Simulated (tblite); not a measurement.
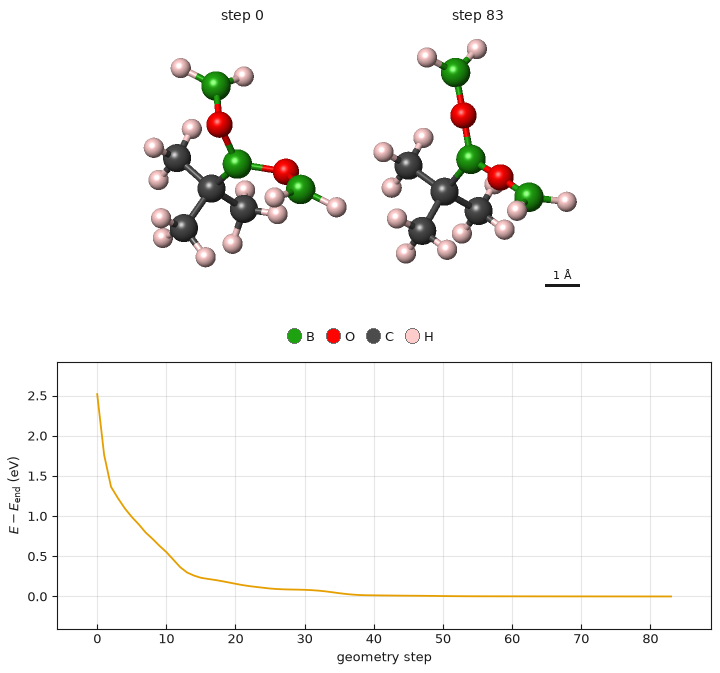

First and last geometry of a relaxation of C₄H₁₃B₃O₂, with the history of the run. Style: ball-and-stick. Shown from a free direction.

Level of theory: GFN2-xTB geometry optimisation, gas phase (tblite 0.8.0). 

What do the curves and the structures tell?

Answer. It converged. After 83 geometry steps the energy has fallen by 2.518 eV. The largest moves after the best rigid fit, 0.94 Å, are those of O and H atoms. Largest moves by element: H 0.94 Å, O 0.93 Å, B 0.43 Å, C 0.32 Å. Some distances before and after: B–O 1.477 → 1.299 Å, B–O 1.453 → 1.299 Å, B–O 1.465 → 1.327 Å, B–C 1.586 → 1.636 Å. Among the angles between lasting bonds that change: B–O–B 111.8° → 177.8°, B–O–B 113.0° → 177.0°, C–C–H 103.8° → 110.4°. Among other motions, groups turn about B–C by about 40°, C–C by about 40°. The run took 1.1 s on 1 thread of Arm Neoverse N1, on a shared host.

```json
{"step": "0", "E − E(0), eV": "0.0000"}
{"step": "1", "E − E(0), eV": "-0.7553"}
{"step": "2", "E − E(0), eV": "-1.1538"}
{"step": "3", "E − E(0), eV": "-1.2946"}
{"step": "4", "E − E(0), eV": "-1.4227"}
{"step": "5", "E − E(0), eV": "-1.5286"}
{"step": "6", "E − E(0), eV": "-1.6197"}
{"step": "7", "E − E(0), eV": "-1.7217"}
{"step": "8", "E − E(0), eV": "-1.8010"}
{"step": "9", "E − E(0), eV": "-1.8870"}
{"step": "10", "E − E(0), eV": "-1.9656"}
{"step": "14", "E − E(0), eV": "-2.2584"}
{"step": "18", "E − E(0), eV": "-2.3269"}
{"step": "22", "E − E(0), eV": "-2.3892"}
{"step": "25", "E − E(0), eV": "-2.4193"}
{"step": "29", "E − E(0), eV": "-2.4331"}
{"step": "33", "E − E(0), eV": "-2.4544"}
{"step": "37", "E − E(0), eV": "-2.4953"}
{"step": "41", "E − E(0), eV": "-2.5052"}
{"step": "45", "E − E(0), eV": "-2.5086"}
{"step": "48", "E − E(0), eV": "-2.5106"}
{"step": "52", "E − E(0), eV": "-2.5146"}
{"step": "56", "E − E(0), eV": "-2.5160"}
{"step": "60", "E − E(0), eV": "-2.5163"}
{"step": "64", "E − E(0), eV": "-2.5169"}
{"step": "68", "E − E(0), eV": "-2.5172"}
{"step": "71", "E − E(0), eV": "-2.5174"}
{"step": "75", "E − E(0), eV": "-2.5176"}
{"step": "79", "E − E(0), eV": "-2.5179"}
{"step": "83", "E − E(0), eV": "-2.5180"}
```
